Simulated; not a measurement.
**How methods differ on GeH3O (SMILES [OH][GeH2])**

The species is GeH3O (5 atoms), meant as a doublet with charge 0. SMILES: `[OH][GeH2]`. The coordinates come from a PBE0-D4/def2-TZVP relaxation. This is one conformer, not always the lowest.

```xyz
5

O     0.3555   -1.0758    0.4607
Ge   -0.5201    0.4161    0.0177
H     1.0974   -0.9076    1.0465
H    -1.3968   -0.0144   -1.1803
H     0.5139    1.5080   -0.3859
```

Each level gives the energy change with the Ge2–H5 bond stretched from 1.557 to 2.335 Å (eV). The values are calculated.

| level | kind | program | value (eV) | less FCI/STO-3G | CPU time (all runs) |
| --- | --- | --- | --- | --- | --- |
| USVWN5/STO-3G | LDA | unnamed code | 2.74 | +0.24 | 3.1 s |
| U-revPBE/STO-3G | GGA | unnamed code | 2.55 | +0.05 | 5.8 s |
| U-r2SCAN/STO-3G | meta-GGA | unnamed code | 2.74 | +0.24 | 15 s |
| UB3LYP/STO-3G | global hybrid | unnamed code | 2.73 | +0.23 | 5.5 s |
| UPBE0/STO-3G | global hybrid | unnamed code | 2.85 | +0.35 | 4.9 s |
| U-wB97X/STO-3G | range-separated hybrid | unnamed code | 3.06 | +0.56 | 28 s |
| UB2PLYP/STO-3G | double hybrid | unnamed code | 2.78 | +0.28 | 5.5 s |
| UMP2/STO-3G | perturbation theory | unnamed code | 2.84 | +0.34 | 0.45 s |
| UCCSD/STO-3G | coupled cluster or CI | unnamed code | 2.59 | +0.09 | 0.99 s |
| FCI/STO-3G | exact in the basis | unnamed code | 2.50 | 0.00 | 2.8 min |

FCI/STO-3G is exact within its basis and frozen core, so for wave-function methods in that basis the difference is their error; functionals converge differently with the basis, so for them it is only a difference. All-electron rows without a relativistic Hamiltonian named are non-relativistic. The first shape isn't each level's own minimum. The values span 2.50 to 3.06 eV. Spin contamination of the reference (⟨S²⟩ at least 0.1 too high) touches U-wB97X/STO-3G, UB2PLYP/STO-3G, UMP2/STO-3G, UCCSD/STO-3G. All rows use very small basis sets, so even the best lies far from the true value. In the correlated wave-function rows the outer d shell of Ge is correlated, in sets not made for it. Times are those of the runs behind each value, whatever else they computed, on shared processors: orders of magnitude only.

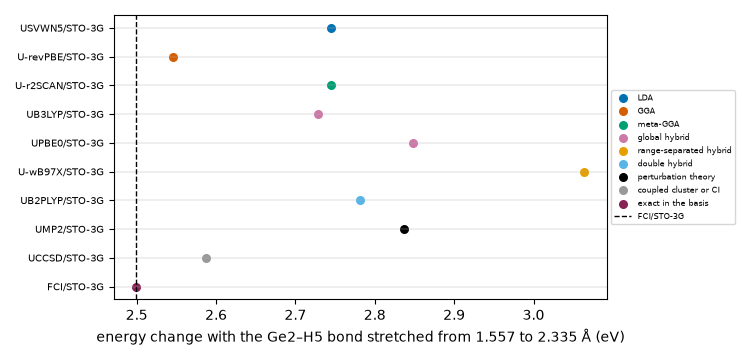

The values of the table, level by level.

Hardware used for the timed runs behind this: one thread of Arm Neoverse V1. The hosts were shared, and the program was a development build.
